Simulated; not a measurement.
# TiC/GaN/TaC: predicting the conductance of a thicker barrier

**Method.** Plane waves with PAW datasets, PBE. Interfaces are relaxed in a short slab (with D3(BJ) where the barrier is layered), set between ideal electrode layers that go on as semi-infinite leads, and the zero-bias conductance G at 300 K comes from T(E) on a typed mesh. The error is the largest of the program's estimates from energy step, mesh, the leads' potential steps and neutrality; its separate bound for narrow resonances between the energies solved isn't counted and can be far larger. The lower electrode is TiC (rock salt 111), the upper TaC (rock salt 111) and the barrier GaN (wurtzite 0001), on a net of side 3.062 Å; d is the distance between the electrodes' last planes.

Runs in hand:

| planes in the barrier | d (Å) | G (S/m²) | error (%) | lead step (meV) |
| --- | --- | --- | --- | --- |
| 4 | 7.79 | 1.26e14 | 62 | 24 |
| 8 | 13.15 | 3.72e13 | 44 | 24 |
| 12 | 18.51 | 1.11e13 | 30 | 24 |

**Question.** A further run has 16 planes, d = 23.86 Å. Fit G ∝ exp(−βd) to the rows shown and predict its conductance.

Working: Take y = ln G: 32.47, 31.25 and 30.04. The means are d = 13.15 Å and y = 31.25; Σ(Δd Δy) = −13.05 and Σ(Δd)² = 57.46, so the slope is −0.227 Å⁻¹ (β = 0.227 Å⁻¹). At d = 23.86 Å, y = 31.25 − 0.227 × 10.71 = 28.82, or G = 3.28e12 S/m².

**The withheld run.** The run gave 2.23e12 S/m², with an error estimate of 39 % and a lead step of 24 meV. The prediction is 1.47 times that, too high by 47 %. That lies within the runs' own error estimates, carried through the fit.

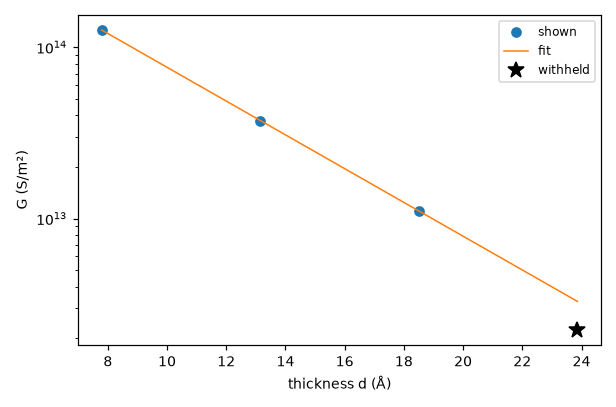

Fit and withheld run.

Caveats: The interfaces are ideal, one cell wide, strained to a common net and relaxed from one registry with their symmetry kept. PBE's gaps are too small, so true decay constants are likely larger where the Fermi level lies deep in a gap. No spin-orbit coupling, phonons, disorder or image charges enter. The rows shown are chosen by tests on error estimates (under 100 to 120 %), lead steps (under 150 meV, though the program warns over 25), intact interfaces and, for fits, a steady trend in the rows shown; the data set holds 414 series of this kind, and not all pass.

Wall times in the study that this comes from, which may hold more runs than are used here (PBE, cutoff 420 eV), all on 4 threads of Arm Neoverse V1, shared host:

| run | formula | atoms | k-mesh | wall time |
| --- | --- | --- | --- | --- |
| cell relaxation | TiC | 6 | 12×12×4 | 6.2 s |
| cell relaxation | TaC | 6 | 12×12×4 | 3.5 s |
| relaxation of atoms | TaTiGa2C2N2 | 16 | 8×8×1 | 75 s |
| SCF and transmission | Ta7Ti7Ga2C16N2 | 34 | 12×12×1 | 2.6 min |
| SCF and transmission | Ta7Ti7Ga4C16N4 | 38 | 12×12×1 | 3.3 min |
| SCF and transmission | Ta7Ti7Ga6C16N6 | 42 | 12×12×1 | 4.1 min |
| SCF and transmission | Ta7Ti7Ga8C16N8 | 46 | 12×12×1 | 5.1 min |
